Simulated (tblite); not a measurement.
# Geometry relaxation of C$_{4}$HF$_{3}$O (part 1 of 2)

The run: geometry relaxation of C$_{4}$HF$_{3}$O. Method and program: GFN2-xTB geometry optimisation, gas phase (tblite 0.8.0).

It belongs to a series of runs on one base structure; here: H on C replaced by CHO.

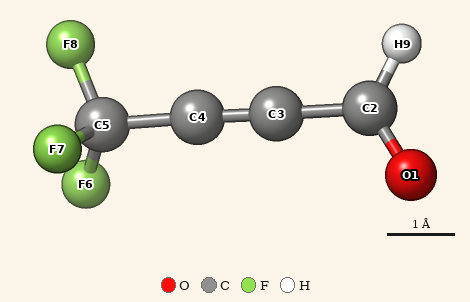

Figure 1. The structure as given in the input (ball-and-stick view, seen at a tilt; atoms are numbered from 1 in the order of the input). Bond lengths as drawn: C–C 1.21 to 1.46 Å, C–F 1.34 to 1.36 Å, C–H 1.09 Å and C–O 1.24 Å.

### Input file
```
{"job": {"kind": "relax", "xc": "GFN2-xTB", "basis": "xTB"}, "charge": 0, "multiplicity": 1}
O      3.001900    -0.632100     0.541100
C      2.299200     0.151600    -0.112100
C      0.875900     0.064500    -0.046900
C     -0.332600    -0.000000    -0.007200
C     -1.781600    -0.108500     0.077500
F     -2.207000    -1.318200    -0.357900
F     -2.216300     0.075600     1.331900
F     -2.351100     0.839800    -0.705100
H      2.725100     0.933300    -0.746600
```

The first line tells a small driver script what to run in tblite; the rest is the geometry in Å.

Machine: 1 CPU thread, shared host.

Launch command:
```bash
OMP_NUM_THREADS=1 python <driver script> task.json out
```

### Output
```
step      E/eV     max force
  0    -740.97490    3.228
  1    -740.96966    3.750
  2    -741.06276    1.154
  3    -741.05937    1.529
  4    -741.07572    0.254
  5    -741.07873    0.191
  6    -741.08113    0.114
  7    -741.08146    0.056
  8    -741.08172    0.058
  9    -741.08187    0.063
 10    -741.08209    0.056
 11    -741.08235    0.044
 12    -741.08266    0.055
 13    -741.08291    0.060
 14    -741.08310    0.059
 15    -741.08330    0.060
 16    -741.08357    0.061
 17    -741.08385    0.049
 18    -741.08402    0.034
 19    -741.08410    0.027
 20    -741.08417    0.033
 21    -741.08424    0.037
 22    -741.08430    0.029
 23    -741.08436    0.024
 24    -741.08442    0.026
 25    -741.08451    0.038
 26    -741.08463    0.042
 27    -741.08475    0.032
 28    -741.08484    0.028
 29    -741.08491    0.032
 30    -741.08495    0.025
 31    -741.08497    0.010
```

### Trajectory as extended XYZ (Å, eV, eV/Å), 32 frames, from step=0 to step=31
```
9
Properties=species:S:1:pos:R:3:forces:R:3 step=0 energy=-740.97490
O     3.0019   -0.6321    0.5411   -1.3050   1.8060  -1.5200
C     2.2992    0.1516   -0.1121    1.5280  -2.1600   1.8500
C     0.8759    0.0645   -0.0469   -0.9170   0.2730  -0.2630
C    -0.3326    0.0000   -0.0072    1.0240  -0.1090   0.1030
C    -1.7816   -0.1085    0.0775   -0.0890   0.0290  -0.3250
F    -2.2070   -1.3182   -0.3579    0.0130   0.6350   0.2730
F    -2.2163    0.0756    1.3319   -0.0840  -0.1210  -0.3570
F    -2.3511    0.8398   -0.7051   -0.0890  -0.4440   0.3330
H     2.7251    0.9333   -0.7466   -0.0790   0.0910  -0.0930
9
Properties=species:S:1:pos:R:3:forces:R:3 step=1 energy=-740.96966
O     2.9833   -0.6063    0.5194    2.3140  -2.2760   1.8790
C     2.3210    0.1207   -0.0857   -2.1550   2.3130  -1.8760
C     0.8628    0.0684   -0.0506    2.2550   0.3480  -0.2850
C    -0.3180   -0.0016   -0.0057   -2.2560  -0.2750   0.2030
C    -1.7829   -0.1081    0.0729    0.3940   0.1170  -0.1580
F    -2.2068   -1.3091   -0.3540   -0.0440   0.3130   0.1390
F    -2.2175    0.0739    1.3268   -0.0670  -0.0850  -0.2230
F    -2.3524    0.8335   -0.7003   -0.1520  -0.2140   0.1420
H     2.7240    0.9346   -0.7479   -0.2890  -0.2400   0.1790
9
Properties=species:S:1:pos:R:3:forces:R:3 step=2 energy=-741.06276
O     2.9967   -0.6191    0.5299    0.2340  -0.0070  -0.0050
C     2.3088    0.1333   -0.0958    0.1600  -0.0540   0.0840
C     0.8764    0.0710   -0.0528   -1.0370   0.1470  -0.1490
C    -0.3314   -0.0035   -0.0043    1.1520  -0.0500   0.0510
C    -1.7804   -0.1073    0.0715    0.0360   0.0690  -0.0730
F    -2.2071   -1.3064   -0.3528   -0.0790   0.2100   0.0930
F    -2.2180    0.0732    1.3250   -0.0870  -0.0650  -0.1590
F    -2.3535    0.8316   -0.6990   -0.1900  -0.1340   0.0770
H     2.7221    0.9332   -0.7469   -0.1890  -0.1160   0.0810
9
Properties=species:S:1:pos:R:3:forces:R:3 step=3 energy=-741.05937
O     3.0033   -0.6227    0.5327   -0.3630   0.5760  -0.4860
C     2.3075    0.1362   -0.0977    0.4120  -0.6760   0.5870
C     0.8666    0.0734   -0.0551    1.4930   0.2530  -0.2080
C    -0.3202   -0.0045   -0.0034   -1.3790  -0.1850   0.1390
C    -1.7794   -0.1063    0.0703    0.2090   0.0650  -0.0420
F    -2.2081   -1.3033   -0.3514   -0.0490   0.1480   0.0590
F    -2.2192    0.0723    1.3227   -0.0470  -0.0450  -0.1260
F    -2.3561    0.8296   -0.6978   -0.1350  -0.0910   0.0480
H     2.7192    0.9313   -0.7455   -0.1410  -0.0460   0.0280
9
Properties=species:S:1:pos:R:3:forces:R:3 step=4 energy=-741.07572
O     3.0023   -0.6191    0.5297    0.1350   0.0200  -0.0220
C     2.3106    0.1316   -0.0935    0.0520  -0.0750   0.0820
C     0.8723    0.0758   -0.0573    0.1750   0.1370  -0.1220
C    -0.3246   -0.0061   -0.0021   -0.0350  -0.0810   0.0680
C    -1.7778   -0.1055    0.0695    0.0650   0.0520  -0.0140
F    -2.2088   -1.3011   -0.3505   -0.0620   0.0730   0.0260
F    -2.2199    0.0716    1.3209   -0.0530  -0.0270  -0.0690
F    -2.3578    0.8282   -0.6970   -0.1440  -0.0380   0.0080
H     2.7174    0.9305   -0.7450   -0.1330  -0.0610   0.0430
9
Properties=species:S:1:pos:R:3:forces:R:3 step=5 energy=-741.07873
O     3.0055   -0.6187    0.5291    0.1740  -0.0620   0.0490
C     2.3119    0.1299   -0.0915    0.0040   0.0220  -0.0090
C     0.8740    0.0791   -0.0602    0.0090   0.0760  -0.0690
C    -0.3236   -0.0079   -0.0006    0.1040  -0.0450   0.0420
C    -1.7763   -0.1043    0.0688    0.0040   0.0330  -0.0030
F    -2.2101   -1.2987   -0.3495   -0.0490   0.0210  -0.0010
F    -2.2212    0.0708    1.3190   -0.0400  -0.0060  -0.0220
F    -2.3610    0.8268   -0.6964   -0.1110  -0.0050  -0.0120
H     2.7143    0.9290   -0.7440   -0.0960  -0.0340   0.0250
9
Properties=species:S:1:pos:R:3:forces:R:3 step=6 energy=-741.08113
O     3.0125   -0.6189    0.5291    0.0980  -0.0440   0.0390
C     2.3141    0.1277   -0.0889    0.0230   0.0260  -0.0280
C     0.8766    0.0843   -0.0649   -0.0680  -0.0170   0.0130
C    -0.3207   -0.0110    0.0021    0.0990   0.0010   0.0070
C    -1.7746   -0.1023    0.0679   -0.0550   0.0010   0.0020
F    -2.2126   -1.2955   -0.3485   -0.0190  -0.0310  -0.0320
F    -2.2234    0.0699    1.3163   -0.0140   0.0230   0.0320
F    -2.3670    0.8250   -0.6959   -0.0410   0.0250  -0.0230
H     2.7088    0.9267   -0.7424   -0.0230   0.0150  -0.0100
9
Properties=species:S:1:pos:R:3:forces:R:3 step=7 energy=-741.08146
O     3.0148   -0.6192    0.5294    0.0550  -0.0080   0.0100
C     2.3151    0.1272   -0.0885    0.0300   0.0000  -0.0070
C     0.8771    0.0850   -0.0656   -0.0220  -0.0320   0.0260
C    -0.3198   -0.0115    0.0027    0.0240   0.0050   0.0030
C    -1.7751   -0.1019    0.0677   -0.0420  -0.0030  -0.0010
F    -2.2134   -1.2953   -0.3488   -0.0100  -0.0190  -0.0270
F    -2.2240    0.0701    1.3163   -0.0080   0.0230   0.0220
F    -2.3686    0.8251   -0.6961   -0.0200   0.0150  -0.0130
H     2.7075    0.9266   -0.7423   -0.0070   0.0200  -0.0140
9
Properties=species:S:1:pos:R:3:forces:R:3 step=8 energy=-741.08172
O     3.0175   -0.6194    0.5296    0.0190   0.0260  -0.0200
C     2.3165    0.1267   -0.0882    0.0200  -0.0200   0.0110
C     0.8775    0.0848   -0.0654    0.0230  -0.0410   0.0340
C    -0.3192   -0.0119    0.0032   -0.0420   0.0050   0.0000
C    -1.7762   -0.1017    0.0676   -0.0110  -0.0020  -0.0040
F    -2.2141   -1.2956   -0.3496   -0.0040   0.0050  -0.0140
F    -2.2246    0.0707    1.3167   -0.0040   0.0150  -0.0010
F    -2.3702    0.8254   -0.6966   -0.0030  -0.0020   0.0030
H     2.7065    0.9270   -0.7425    0.0030   0.0140  -0.0100
9
Properties=species:S:1:pos:R:3:forces:R:3 step=9 energy=-741.08187
O     3.0195   -0.6192    0.5295    0.0090   0.0370  -0.0300
C     2.3176    0.1263   -0.0880    0.0030  -0.0190   0.0140
C     0.8777    0.0838   -0.0646    0.0310  -0.0430   0.0340
C    -0.3192   -0.0119    0.0035   -0.0510   0.0050  -0.0020
C    -1.7772   -0.1017    0.0675    0.0100   0.0010  -0.0040
F    -2.2146   -1.2958   -0.3504   -0.0020   0.0180  -0.0030
F    -2.2250    0.0714    1.3170   -0.0040   0.0080  -0.0170
F    -2.3712    0.8257   -0.6968    0.0030  -0.0110   0.0100
H     2.7060    0.9274   -0.7429    0.0010   0.0040  -0.0020
9
Properties=species:S:1:pos:R:3:forces:R:3 step=10 energy=-741.08209
O     3.0230   -0.6183    0.5290    0.0050   0.0380  -0.0330
C     2.3190    0.1256   -0.0878   -0.0240  -0.0070   0.0100
C     0.8780    0.0813   -0.0626    0.0230  -0.0400   0.0310
C    -0.3196   -0.0118    0.0038   -0.0310   0.0040  -0.0050
C    -1.7784   -0.1016    0.0673    0.0320   0.0070  -0.0040
F    -2.2154   -1.2957   -0.3516   -0.0010   0.0290   0.0100
F    -2.2257    0.0725    1.3171   -0.0050  -0.0040  -0.0300
F    -2.3725    0.8258   -0.6970    0.0080  -0.0140   0.0120
H     2.7052    0.9282   -0.7434   -0.0080  -0.0130   0.0090
9
Properties=species:S:1:pos:R:3:forces:R:3 step=11 energy=-741.08235
O     3.0276   -0.6168    0.5278    0.0060   0.0290  -0.0270
C     2.3201    0.1248   -0.0874   -0.0430   0.0080   0.0030
C     0.8784    0.0774   -0.0596    0.0050  -0.0320   0.0240
C    -0.3201   -0.0115    0.0040    0.0040   0.0020  -0.0080
C    -1.7794   -0.1013    0.0670    0.0420   0.0130  -0.0030
F    -2.2164   -1.2952   -0.3529    0.0020   0.0290   0.0200
F    -2.2267    0.0739    1.3168   -0.0040  -0.0150  -0.0330
F    -2.3740    0.8258   -0.6971    0.0130  -0.0080   0.0070
H     2.7041    0.9289   -0.7438   -0.0240  -0.0250   0.0180
9
Properties=species:S:1:pos:R:3:forces:R:3 step=12 energy=-741.08266
O     3.0334   -0.6144    0.5259    0.0080   0.0120  -0.0140
C     2.3208    0.1239   -0.0869   -0.0470   0.0170  -0.0020
C     0.8789    0.0720   -0.0553   -0.0160  -0.0180   0.0120
C    -0.3206   -0.0111    0.0041    0.0390   0.0000  -0.0090
C    -1.7799   -0.1007    0.0664    0.0340   0.0150  -0.0030
F    -2.2176   -1.2939   -0.3541    0.0060   0.0170   0.0250
F    -2.2280    0.0753    1.3158   -0.0010  -0.0220  -0.0210
F    -2.3756    0.8257   -0.6970    0.0210   0.0070  -0.0060
H     2.7021    0.9292   -0.7441   -0.0440  -0.0280   0.0180
9
Properties=species:S:1:pos:R:3:forces:R:3 step=13 energy=-741.08291
O     3.0382   -0.6120    0.5240    0.0080  -0.0040   0.0000
C     2.3207    0.1233   -0.0864   -0.0290   0.0130  -0.0010
C     0.8793    0.0673   -0.0517   -0.0220  -0.0050   0.0030
C    -0.3206   -0.0109    0.0041    0.0440  -0.0030  -0.0070
C    -1.7797   -0.1000    0.0659    0.0140   0.0120  -0.0020
F    -2.2184   -1.2925   -0.3546    0.0110  -0.0010   0.0200
F    -2.2290    0.0760    1.3145    0.0030  -0.0200  -0.0030
F    -2.3765    0.8258   -0.6971    0.0280   0.0220  -0.0180
H     2.6996    0.9291   -0.7440   -0.0570  -0.0150   0.0090
9
Properties=species:S:1:pos:R:3:forces:R:3 step=14 energy=-741.08310
O     3.0415   -0.6102    0.5225    0.0060  -0.0130   0.0090
C     2.3200    0.1230   -0.0859   -0.0030   0.0000   0.0040
C     0.8797    0.0639   -0.0491   -0.0140   0.0040  -0.0020
C    -0.3204   -0.0108    0.0040    0.0210  -0.0040  -0.0030
C    -1.7791   -0.0992    0.0655   -0.0060   0.0060  -0.0020
F    -2.2187   -1.2915   -0.3545    0.0140  -0.0130   0.0100
F    -2.2297    0.0760    1.3135    0.0080  -0.0120   0.0120
F    -2.3765    0.8262   -0.6975    0.0330   0.0290  -0.0220
H     2.6967    0.9286   -0.7437   -0.0590   0.0040  -0.0060
9
Properties=species:S:1:pos:R:3:forces:R:3 step=15 energy=-741.08330
O     3.0446   -0.6087    0.5211    0.0010  -0.0160   0.0140
C     2.3193    0.1226   -0.0852    0.0200  -0.0160   0.0100
C     0.8800    0.0607   -0.0467   -0.0010   0.0080  -0.0040
C    -0.3200   -0.0108    0.0038   -0.0110  -0.0060   0.0030
C    -1.7786   -0.0983    0.0650   -0.0190  -0.0020  -0.0020
F    -2.2187   -1.2907   -0.3541    0.0140  -0.0190  -0.0020
F    -2.2301    0.0758    1.3127    0.0110   0.0000   0.0190
F    -2.3757    0.8271   -0.6982    0.0360   0.0260  -0.0190
H     2.6927    0.9283   -0.7436   -0.0520   0.0230  -0.0190
9
Properties=species:S:1:pos:R:3:forces:R:3 step=16 energy=-741.08357
O     3.0493   -0.6068    0.5194   -0.0070  -0.0120   0.0130
C     2.3187    0.1217   -0.0841    0.0380  -0.0310   0.0140
C     0.8804    0.0562   -0.0431    0.0120   0.0110  -0.0030
C    -0.3198   -0.0110    0.0035   -0.0400  -0.0070   0.0110
C    -1.7782   -0.0971    0.0643   -0.0230  -0.0110   0.0000
F    -2.2184   -1.2898   -0.3537    0.0100  -0.0170  -0.0170
F    -2.2305    0.0756    1.3119    0.0130   0.0160   0.0190
F    -2.3738    0.8289   -0.6996    0.0350   0.0140  -0.0090
H     2.6860    0.9283   -0.7438   -0.0380   0.0380  -0.0280
9
Properties=species:S:1:pos:R:3:forces:R:3 step=17 energy=-741.08385
O     3.0550   -0.6049    0.5178   -0.0140  -0.0030   0.0070
C     2.3186    0.1202   -0.0827    0.0360  -0.0320   0.0100
C     0.8807    0.0509   -0.0389    0.0160   0.0090   0.0000
C    -0.3198   -0.0112    0.0035   -0.0440  -0.0100   0.0180
C    -1.7782   -0.0959    0.0635   -0.0130  -0.0180   0.0030
F    -2.2180   -1.2892   -0.3537    0.0020  -0.0070  -0.0280
F    -2.2309    0.0758    1.3112    0.0090   0.0280   0.0090
F    -2.3712    0.8312   -0.7014    0.0280  -0.0030   0.0050
H     2.6774    0.9290   -0.7445   -0.0200   0.0360  -0.0250
```

Time and hardware: the GFN2-xTB geometry optimisation behind this (9 atoms in its input) took 0.22 s (wall time) on one thread of Arm Neoverse N1, with a peak memory of 0.18 GiB. The machine was shared with other jobs.
